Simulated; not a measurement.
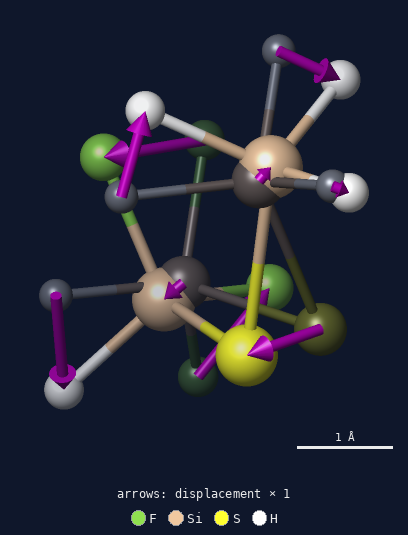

A relaxation of Si$_{2}$H$_{4}$SF$_{2}$ (coarse preliminary run). The starting structure is drawn faded, the final one solid; purple arrows show the displacements, at their true length. The two geometries are superimposed by the best rigid fit.

The picture is a ball-and-stick view, seen from a free direction.

The start comes from a force field.

Theory: RKS PBE-D4/def2-SVP. Settings: force threshold 0.03 eV/Å; at most 200 steps.

Describe the change and its energy.

Answer. After 25 accepted moves (29 points after the start) the energy has fallen by 18.3 kJ/mol. Largest force component: 1.1 eV/Å at the start, 0.023 eV/Å at the end. The line search rejected the trial steps at points 7, 13, 16, 24 of the run, counted from 0. The forces were under the threshold at step 14 (counted from 0), but the run went on from there. The atom that moves furthest after the best rigid fit is an H atom (1.41 Å). By element the largest moves are H 1.41 Å, F 1.29 Å, S 0.94 Å, Si 0.27 Å. Near-neighbour distances that change, for instance: S–Si 2.079 → 2.126 Å, F–Si 1.584 → 1.627 Å, S–Si 2.152 → 2.185 Å, H–Si 1.460 → 1.489 Å. Bond angles that change, for instance: S–Si–H 109.9° → 103.4°, Si–S–Si 92.4° → 98.6°, F–Si–S 108.4° → 111.8°. Among other motions, groups turn about S–Si by about 85°. The run took roughly 110 core-seconds on a shared host.
